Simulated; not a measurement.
## Single-point calculation, with input and output: NbPbSe4

NbPbSe4 (6 atoms in the cell), computed with DFT PBE, scalar-relativistic, plane waves, PAW, spin-polarised.

The structure was made by swapping elements on the sites of another compound; it need not be a known phase. It belongs to a series of runs on one base structure; here: HoCdCu4 type (F-43m, No. 216). Figures and captions count atoms from 1; the log counts them from 0 in places.

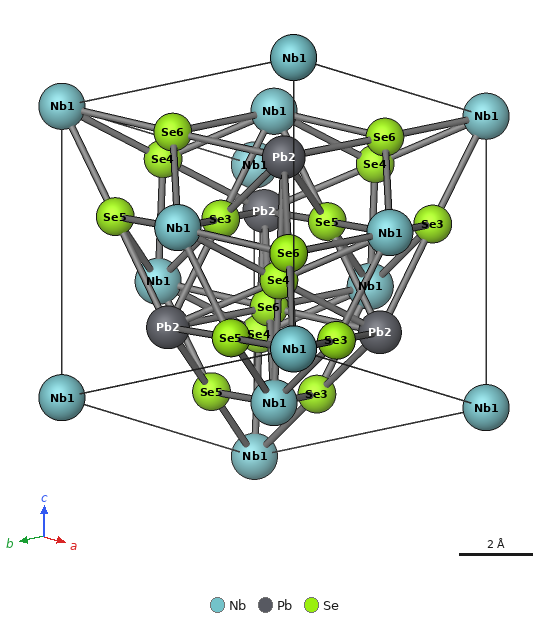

*The structure as given in the input (ball-and-stick view of the cell 4 times as large as that of the calculation, set on its symmetry axes, seen at an oblique angle; atoms are numbered from 1 in the order of the input). An atom can appear more than once, as a periodic image.*

Input
```yaml
crystal:
  lattice:
    - [0.0, 4.1328883756, 4.1328883756]
    - [4.1328883756, 0.0, 4.1328883756]
    - [4.1328883756, 4.1328883756, 0.0]
  atoms:
    - { symbol: Nb, position: [0.0, 0.0, 0.0] }
    - { symbol: Pb, position: [0.25, 0.25, 0.25] }
    - { symbol: Se, position: [0.62577, 0.12269, 0.62577] }
    - { symbol: Se, position: [0.62577, 0.62577, 0.12269] }
    - { symbol: Se, position: [0.62577, 0.62577, 0.62577] }
    - { symbol: Se, position: [0.12269, 0.62577, 0.62577] }
basis:
  ecutwfc: 420
kpoints:
  mp_grid: { grid: [4, 4, 4] }
hamiltonian:
  xc: pbe
scf:
  occupations: { method: gaussian, width: 0.1 }
  lower_state_search: "off"
output:
  forces: true
  stress: true
  eigenvalues: true
  populations: true
magnetization:
  spin_polarized: true
```

Launched with:
```bash
dft run input.yaml --threads 1 --pin off --max-ram 2560MiB --backend cpu --events-out ev --progress --plain --runs-dir out
```

Output
```
Engine: dft, aarch64-unknown-linux-gnu
Pseudopotentials: kind: paw
Pseudopotential: Nb, paw, valence charge 13, recommended cutoff 420 eV (normal), Nb.paw
Pseudopotential: Pb, paw, valence charge 14, recommended cutoff 420 eV (normal), Pb.paw
Pseudopotential: Se, paw, valence charge 16, recommended cutoff 420 eV (normal), Se.paw
Functional definition: PBE
  parameter kappa = 0.804
  parameter beta = 0.06672455060314922
  exchange = pbe_x(kappa = kappa, mu = beta*pi^2/3)
  correlation = pbe_c(beta = beta)
Crystal: 6 atoms, lattice volume = 141.186 Å³
Basis set: ecut = 420 eV, 2733 PW (Γ), exchange–correlation on 80×80×80 points (8 copies of the dense FFT grid, shifted against one another)
Bands: 55, of which v1, the nominal top of the filled ones, is band 46 counted from 1 (45 counted from 0)
Symmetry: 24 space group operations
Space group: F-43m (ITA 216), of the structure as read, at distance tolerance 5.2e-5 Å
k-points: 8 of 64 (time reversal used)
Non-local potential: Nb, projectors of the file, l = 0: 3, l = 1: 2, l = 2: 2, l = 3: 1
Non-local potential: Pb, projectors of the file, l = 0: 2, l = 1: 2, l = 2: 2, l = 3: 2
Non-local potential: Se, projectors of the file, l = 0: 2, l = 1: 2, l = 2: 3, l = 3: 1
PAW form: soft (Blöchl's): semilocal exchange-correlation on the pseudo side does not see the compensation charge
PAW one-centre angular grid: Nb, 590 points (default); XC on 64 Gauss nodes
PAW one-centre angular grid: Pb, 590 points (default); XC on 64 Gauss nodes
PAW one-centre angular grid: Se, 590 points (default); XC on 64 Gauss nodes
Initial density: superposition of atomic densities (chi_scale 0.1, normalization cell, long waves kept (reshape's long-wave potential 0.01 eV rms))
Initial wavefunctions: pseudopotential atomic-orbital guess
Functional: x = pbe(κ = 0.804, μ = 0.2195149727645171), c = pbe(β = 0.06672455060314922)
SCF iter   1: F=—  HF=-38334.301766 eV  |F-HF|=—  |Δ(HF+E_count)|=         —  Δρ=5.52e-2 (↑5.52e-2 ↓5.52e-2)  dr2=5.89e1  dr2_m=0.00e0  M=0.000 μB ∫|m|=0.000 μB  β_m=0.30  ethr=3.10e-3  ⟨swp⟩=6.8  Hψ=1526  notcnv=0  defer=1
preconditioner: auto → Resta (q_TF=auto, 2.536 Å⁻¹)  ε∞=5.5  [insulator: Δε(μ)=0.129 eV  Ē_g=9.680 eV  σ=0.100 eV  W_gap=0.61  n_scr=50 (ndim 8)  ℏωp=20.5 eV  f_vac=0.000  D(μ)=6.27/eV (n_scr^D=58)  ε∞_Penn≈5.5]
spin=Collinear: Resta preconditioning applied to the charge; magnetization (m = ρ↑ − ρ↓) channel mixes plain (no charge-response kernel on spin).
SCF iter   2: F=—  HF=-38332.711422 eV  |F-HF|=—  |Δ(HF+E_count)|=    1.59e0  Δρ=3.59e-2 (↑3.59e-2 ↓3.59e-2)  dr2=2.21e1  dr2_m=0.00e0  M=0.000 μB ∫|m|=0.000 μB  β_m=0.24  ethr=3.10e-3  ⟨swp⟩=3.4  Hψ=980  notcnv=0  defer=20
preconditioner: auto → Kerker (q_TF=auto, 2.536 Å⁻¹)  [metal: Δε(μ)=0.040 eV  Ē_g=10.443 eV  σ=0.100 eV  W_gap=0.22  n_scr=50 (ndim 8)  ℏωp=20.5 eV  f_vac=0.000  D(μ)=10.57/eV (n_scr^D=112)]
spin=Collinear: Kerker preconditioning applied to the charge; magnetization (m = ρ↑ − ρ↓) channel mixes plain (no charge-response kernel on spin).
SCF iter   3: F=—  HF=-38330.568190 eV  |F-HF|=—  |Δ(HF+E_count)|=    2.14e0  Δρ=1.39e-2 (↑1.39e-2 ↓1.39e-2)  dr2=2.25e0  dr2_m=0.00e0  M=0.000 μB ∫|m|=0.000 μB  β_m=0.46  ethr=3.10e-3  ⟨swp⟩=2.4  Hψ=573  notcnv=0  defer=20
SCF iter   4: F=—  HF=-38330.797171 eV  |F-HF|=—  |Δ(HF+E_count)|=   2.29e-1  Δρ=2.19e-2 (↑2.19e-2 ↓2.19e-2)  dr2=9.49e0  dr2_m=0.00e0  M=0.000 μB ∫|m|=0.000 μB  β_m=0.22  ethr=2.48e-3  ⟨swp⟩=2.0  Hψ=655  notcnv=0  defer=20  recentre
SCF iter   5: F=—  HF=-38330.417056 eV  |F-HF|=—  |Δ(HF+E_count)|=   3.80e-1  Δρ=1.16e-2 (↑1.16e-2 ↓1.16e-2)  dr2=2.26e0  dr2_m=0.00e0  M=0.000 μB ∫|m|=0.000 μB  β_m=0.71  ethr=2.48e-3  ⟨swp⟩=2.2  Hψ=571  notcnv=0  defer=15
SCF iter   6: F=—  HF=-38330.905264 eV  |F-HF|=—  |Δ(HF+E_count)|=   4.88e-1  Δρ=2.53e-2 (↑2.53e-2 ↓2.53e-2)  dr2=1.16e1  dr2_m=0.00e0  M=0.000 μB ∫|m|=0.000 μB  β_m=0.85  ethr=2.48e-3  ⟨swp⟩=2.2  Hψ=638  notcnv=0  defer=14  recentre
SCF iter   7: F=—  HF=-38325.931373 eV  |F-HF|=—  |Δ(HF+E_count)|=    4.97e0  Δρ=6.03e-2 (↑6.03e-2 ↓4.27e-2)  dr2=2.19e0  dr2_m=3.32e0  M=8.070 μB ∫|m|=8.187 μB  ethr=2.48e-3  ⟨swp⟩=2.0  Hψ=546  notcnv=0  defer=17
Mixer restart at iter 7: flushing history
SCF iter   8: F=—  HF=-38330.046309 eV  |F-HF|=—  |Δ(HF+E_count)|=         —  Δρ=1.99e-2 (↑1.98e-2 ↓1.99e-2)  dr2=2.35e0  dr2_m=3.03e-1  M=4.955 μB ∫|m|=5.008 μB  β_m=0.85  ethr=2.41e-3  ⟨swp⟩=3.6  Hψ=1609  notcnv=0  defer=38
SCF iter   9: F=—  HF=-38330.902530 eV  |F-HF|=—  |Δ(HF+E_count)|=   8.56e-1  Δρ=4.09e-2 (↑4.09e-2 ↓1.52e-2)  dr2=7.60e0  dr2_m=6.85e-1  M=3.013 μB ∫|m|=3.034 μB  β_m=0.40  ethr=2.41e-3  ⟨swp⟩=2.7  Hψ=1538  notcnv=0  defer=50  recentre
SCF iter  10: F=—  HF=-38330.224966 eV  |F-HF|=—  |Δ(HF+E_count)|=   6.78e-1  Δρ=1.34e-2 (↑1.10e-2 ↓1.34e-2)  dr2=3.26e-1  dr2_m=1.63e-1  M=4.056 μB ∫|m|=4.086 μB  β_m=0.66  ethr=2.41e-3  ⟨swp⟩=2.6  Hψ=1610  notcnv=0  defer=47
SCF iter  11: F=—  HF=-38330.493353 eV  |F-HF|=—  |Δ(HF+E_count)|=   2.68e-1  Δρ=6.68e-3 (↑6.68e-3 ↓3.37e-3)  dr2=3.28e-1  dr2_m=9.99e-3  M=3.004 μB ∫|m|=3.399 μB  β_m=0.69  ethr=3.58e-4  ⟨swp⟩=2.3  Hψ=1295  notcnv=0  defer=47
SCF iter  12: F=—  HF=-38330.480767 eV  |F-HF|=—  |Δ(HF+E_count)|=   1.26e-2  Δρ=1.81e-3 (↑1.81e-3 ↓1.81e-3)  dr2=3.07e-2  dr2_m=1.53e-3  M=2.755 μB ∫|m|=3.251 μB  β_m=0.81  ethr=3.58e-4  ⟨swp⟩=1.6  Hψ=893  notcnv=0  defer=42
SCF iter  13: F=—  HF=-38330.480047 eV  |F-HF|=—  |Δ(HF+E_count)|=   7.20e-4  Δρ=9.65e-4 (↑9.65e-4 ↓3.85e-4)  dr2=3.67e-3  dr2_m=3.92e-4  M=2.778 μB ∫|m|=3.162 μB  β_m=0.79  ethr=3.37e-5  ⟨swp⟩=1.9  Hψ=1046  notcnv=0  defer=39
SCF iter  14: F=—  HF=-38330.479924 eV  |F-HF|=—  |Δ(HF+E_count)|=   1.23e-4  Δρ=2.64e-4 (↑2.34e-4 ↓2.64e-4)  dr2=8.98e-5  dr2_m=7.12e-5  M=2.768 μB ∫|m|=3.151 μB  β_m=0.89  ethr=4.03e-6  ⟨swp⟩=2.6  Hψ=1551  notcnv=0  defer=39
SCF iter  15: F=—  HF=-38330.480121 eV  |F-HF|=—  |Δ(HF+E_count)|=   1.97e-4  Δρ=6.74e-5 (↑3.86e-5 ↓6.74e-5)  dr2=8.75e-6  dr2_m=3.11e-6  M=2.748 μB ∫|m|=3.129 μB  β_m=0.95  ethr=9.87e-8  ⟨swp⟩=2.0  Hψ=1280  notcnv=0  defer=39
SCF iter  16: F=—  HF=-38330.480131 eV  |F-HF|=—  |Δ(HF+E_count)|=   1.07e-5  Δρ=4.78e-5 (↑1.51e-5 ↓4.78e-5)  dr2=8.65e-6  dr2_m=9.09e-7  M=2.747 μB ∫|m|=3.125 μB  β_m=0.97  ethr=9.62e-9  ⟨swp⟩=2.0  Hψ=1162  notcnv=0  defer=39
SCF iter  17: F=—  HF=-38330.480136 eV  |F-HF|=—  |Δ(HF+E_count)|=   4.13e-6  Δρ=8.59e-6 (↑8.59e-6 ↓5.05e-6)  dr2=1.04e-7  dr2_m=4.42e-8  M=2.745 μB ∫|m|=3.120 μB  β_m=0.99  ethr=9.51e-9  ⟨swp⟩=2.0  Hψ=1083  notcnv=0  defer=34
SCF iter  18: F=-38330.480136 eV  HF=-38330.480136 eV  |F-HF|=3.27e-9  |Δ(HF+E_count)|=   7.12e-8  Δρ=1.45e-6 (↑1.45e-6 ↓7.42e-7)  dr2=9.37e-9  dr2_m=4.10e-10  M=2.745 μB ∫|m|=3.119 μB  ethr=1.10e-10  ⟨swp⟩=9.6  Hψ=3486  notcnv=0
SCF 1 converged in 18 iterations: F = -38330.480136 eV  dr2 = 9.37e-9
  greatest PAW one-centre occupation: 1.000 electrons in one spin orbital (limit 2), on the Se atom at site 5 (counted from 0), in its partial waves of l = 2
```

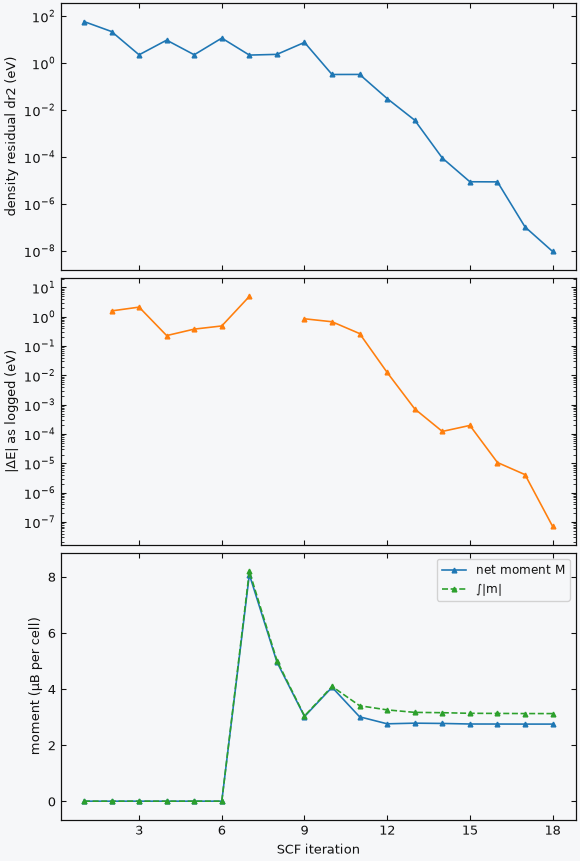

*Convergence of the self-consistent field: density residual dr2, size of the energy change and magnetic moment against the SCF iteration.*

The residual falls unevenly and jumps up by a factor of two or more 3 times on the way down. The net moment goes from 0.0 to 2.7 μB per cell, with excursions between 0.0 and 8.1 on the way.

```
SCF converged after 18 iterations
Magnetization: 2.7447 μB (46.8724 up, 44.1276 down)
Absolute magnetization: 3.1203 μB (∫|ρ↑−ρ↓|, with the PAW one-centre terms)
Spin contamination: 0.2905 ħ² per cell (⟨S²⟩ above its minimum at these occupations)
Per-site moments (μB) at R_I (Å): [(2.1855586052983607, 1.4127746328789523), (0.09923230893799466, 1.4143578111600983), (-0.015468406484503943, 1.1980614743430171), (-0.01546840648450373, 1.1980614743430171), (-0.015468406484503714, 1.1980614743430171), (-0.01546840648450378, 1.1980614743430171)]
Free energy (F): -38330.480136 eV
Harris-Foulkes:  -38330.480136 eV  (|F-HF|=3.27e-9)
Internal energy: -38330.449293 eV  (E = F + TS)
E sigma→0 (E₀):  -38330.464714 eV
Entropy (-TS):   -0.030843 eV (-5.140 meV/atom)
Fermi energy:    11.332894 eV
--- Per-component energies (eV) ---
  E_band       = -1576.336261
  E_kinetic    = 1144.201961
  E_local      = -11018.770530  (includes V_loc(G=0)·N_el)
  E_nonlocal   = -1903.457520
  E_hartree    = 5251.941510
  E_xc         = -807.265440
  E_vxc        = -730.287802  (∫ρ·V_xc dr)
  E_paw        = -21127.139268  (= ΣΔE_a)
  E_vpaw       = 428.099798  (= ΣTr[D̂ρ^β])
  E_aug_tail   = -0.002345  (compensation charges beyond the density's cutoff)
  E_ewald      = -9869.957662
  E_smearing   = -0.030843  (= −TS)
  E_closure    = -0.000000  (closes the sum)
  Σ components = -38330.480136   (vs F -38330.480136, Δ=0.00e0)
--- Forces (eV/Å), atoms counted from 1 ---
  atom   1  Nb     0.00000000    -0.00000000     0.00000000
  atom   2  Pb    -0.00000000     0.00000000    -0.00000000
  atom   3  Se    -0.00003778     0.00003778    -0.00003778
  atom   4  Se    -0.00003778    -0.00003778     0.00003778
  atom   5  Se     0.00003778     0.00003778     0.00003778
  atom   6  Se     0.00003778    -0.00003778    -0.00003778
  max |Σ_I F_I| component: 2.15e-17 eV/Å
--- Stress (GPa, compression-positive) ---
       -1.540439       0.000000       0.000000
        0.000000      -1.540439      -0.000000
        0.000000      -0.000000      -1.540439
  P = ⅓ Tr σ = -1.5404 GPa (-15.404 kbar)
--- Band table (eV; the first three rows and the last of 16) ---
  k-point 0 ↑: bands = ["-44.9125", "-37.2522", "-37.2389", "-37.2389", "-37.2389", "-37.2185", "-37.2185", "-37.2155", "-37.2155", "-37.2155", "-37.2022", "-37.2022", "-37.2022", "-37.1274", "-37.1274", "-37.1274", "-37.1260", "-37.1260", "-37.1230", "-37.1230", "-37.1230", "-21.0354", "-21.0354", "-21.0354", "-6.0042", "-6.0042", "-6.0042", "-5.9932", "-5.9932", "-4.4190", "-1.0343", "-1.0343", "-1.0343", "2.9463", "3.9439", "5.6660", "5.6660", "5.6660", "6.9714", "6.9714", "10.2814", "10.2814", "10.2814", "11.7644", "11.7644", "11.9144", "12.0443", "12.0443", "12.0443", "12.1188", "12.1188", "12.1188", "13.2294", "13.2294", "13.2294"]
  k-point 1 ↑: bands = ["-44.9125", "-37.2507", "-37.2398", "-37.2386", "-37.2386", "-37.2177", "-37.2177", "-37.2161", "-37.2145", "-37.2145", "-37.2042", "-37.2042", "-37.2022", "-37.1274", "-37.1271", "-37.1271", "-37.1259", "-37.1259", "-37.1235", "-37.1235", "-37.1230", "-21.0357", "-21.0355", "-21.0355", "-6.0063", "-6.0033", "-6.0033", "-5.9940", "-5.9940", "-4.1599", "-1.6939", "-1.0692", "-1.0692", "2.7521", "4.5393", "5.9294", "5.9294", "6.6078", "7.1371", "7.1371", "9.6542", "9.8982", "9.8982", "11.2184", "11.2979", "11.2979", "11.5276", "11.5276", "11.7261", "12.1560", "12.6578", "12.6578", "13.5060", "13.5060", "14.5181"]
  k-point 2 ↑: bands = ["-44.9125", "-37.2488", "-37.2411", "-37.2383", "-37.2383", "-37.2173", "-37.2173", "-37.2168", "-37.2118", "-37.2118", "-37.2076", "-37.2076", "-37.2022", "-37.1274", "-37.1267", "-37.1267", "-37.1255", "-37.1255", "-37.1244", "-37.1244", "-37.1230", "-21.0360", "-21.0355", "-21.0355", "-6.0085", "-6.0027", "-6.0027", "-5.9947", "-5.9947", "-3.7453", "-2.4265", "-1.1030", "-1.1030", "2.5703", "5.1424", "6.1041", "6.1041", "7.9212", "7.9212", "8.0272", "8.7121", "8.7121", "8.7801", "10.8802", "10.8802", "10.9216", "11.2491", "11.4933", "11.4933", "12.1942", "12.9243", "12.9243", "13.7289", "14.2331", "14.2331"]
  k-point 7 ↓: bands = ["-43.6468", "-37.2378", "-37.2368", "-37.2301", "-37.2301", "-37.2145", "-37.2144", "-37.2108", "-37.2106", "-37.2071", "-37.2061", "-37.2031", "-37.2030", "-37.1382", "-37.1381", "-37.1372", "-37.1370", "-37.1364", "-37.1361", "-37.1351", "-37.1351", "-19.5864", "-19.5863", "-19.5862", "-5.9856", "-5.9854", "-5.9762", "-5.9759", "-5.9742", "-3.1380", "-3.0219", "-1.2802", "-1.2535", "2.5717", "6.1091", "6.2733", "6.3117", "8.1986", "8.1987", "8.4272", "8.5712", "8.5885", "10.4157", "10.6817", "11.0789", "11.5356", "11.7722", "12.3124", "12.7660", "13.0502", "13.1164", "13.6267", "13.6802", "14.3102", "14.4216"]
--- Löwdin populations: 6 sites ---
  site symbol       q [e]    m [muB]
     0     Nb     12.5875     2.5935
     1     Pb     13.7826     0.1698
     2     Se     16.0733    -0.0212
     3     Se     16.0733    -0.0212
     4     Se     16.0733    -0.0212
     5     Se     16.0733    -0.0212
  spilling = 0.003701 (of n_electrons = 91.000000)
```

File populations.tsv
```
# site	symbol	l	j	q_up	q_dn
# orbitals = lowdin
# n_electrons = 91.000000
# spilling = 0.003701
0	Nb	0_4S	-	0.992066	0.991928
0	Nb	0_5S	-	0.318719	0.205092
0	Nb	1_4P	-	2.998067	2.997365
0	Nb	2_4D	-	3.281606	0.802608
1	Pb	0_6S	-	0.964166	0.950281
1	Pb	1_6P	-	1.013331	0.858435
1	Pb	2_5D	-	4.998714	4.997681
2	Se	0_4S	-	0.984379	0.974954
2	Se	1_4P	-	2.041775	2.072373
2	Se	2_3D	-	4.999920	4.999897
3	Se	0_4S	-	0.984379	0.974954
3	Se	1_4P	-	2.041775	2.072373
3	Se	2_3D	-	4.999920	4.999897
4	Se	0_4S	-	0.984379	0.974954
4	Se	1_4P	-	2.041775	2.072373
4	Se	2_3D	-	4.999920	4.999897
5	Se	0_4S	-	0.984379	0.974954
5	Se	1_4P	-	2.041775	2.072373
5	Se	2_3D	-	4.999920	4.999897
```

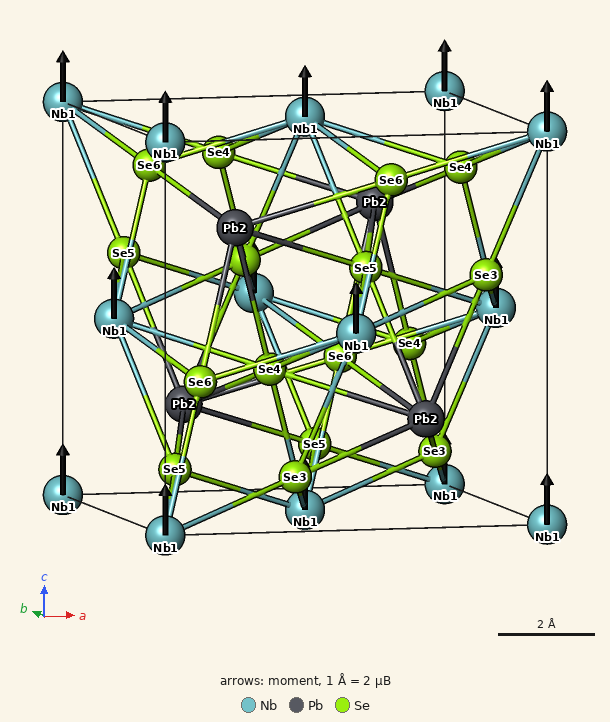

*Magnetic moments of the sites as black arrows (ball-and-stick view of the cell 4 times as large as that of the calculation, set on its symmetry axes, seen slightly off an axis; atoms are numbered from 1 in the order of the input); small moments hardly show. The run is collinear, so the axis drawn is arbitrary.*

Site moments: Nb1 (2.19 μB); Pb2 (0.10 μB). They are counted near the atoms and needn't add up to the moment of the cell.

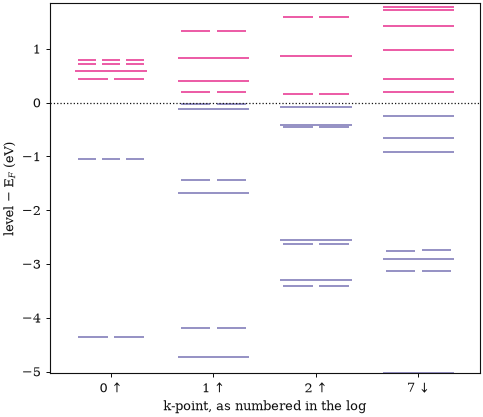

*Kohn–Sham levels near the Fermi level (dotted) at the few k-points that the log prints; levels within 0.02 eV of each other stand side by side.*

The system is metallic on the full mesh.

Summary

```tsv
quantity	value
outcome	converged
space group (tolerance 0.01 Å)	F-43m (216)
electrons treated	91
free energy	−38330.4801 eV
Fermi energy	11.333 eV
gap on the k-point mesh	none (metallic)
net moment of the cell	2.74 μB
integrated absolute moment	3.12 μB
pressure	−1.54 GPa
largest force (length of the vector)	under 0.001 eV/Å
hardware	1 thread of Arm Neoverse V1, 24 GiB of memory available, shared host
wall time	19 s
peak memory	0.42 GiB
```

Warnings of the run: spin is on but no starting moments are given. Spin–orbit coupling is left out, which matters for Pb.
